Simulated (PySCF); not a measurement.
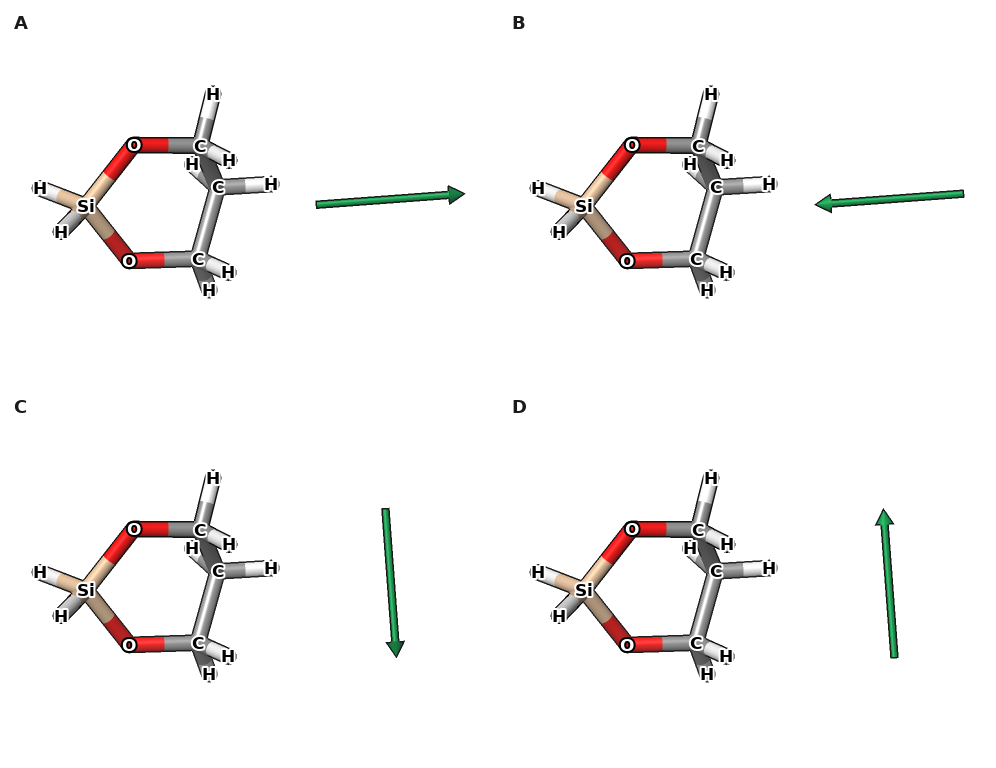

The same molecule four times, each with an arrow. Geometry: a frame of a GFN2-xTB molecular-dynamics simulation, not a minimum. Method: PBE0/pcSseg-1, gas phase (PySCF 2.14.0).

Which arrow points along the dipole moment, from the negative to the positive end?

Answer. A. The dipole moment is 1.88 D.

Run time: the PBE0/pcSseg-1 NMR shielding run behind this (14 atoms in its input) took 19 s on one thread of Intel Xeon Platinum 8259CL, with a peak memory of 0.74 GiB. The host was shared, so the time is rough.
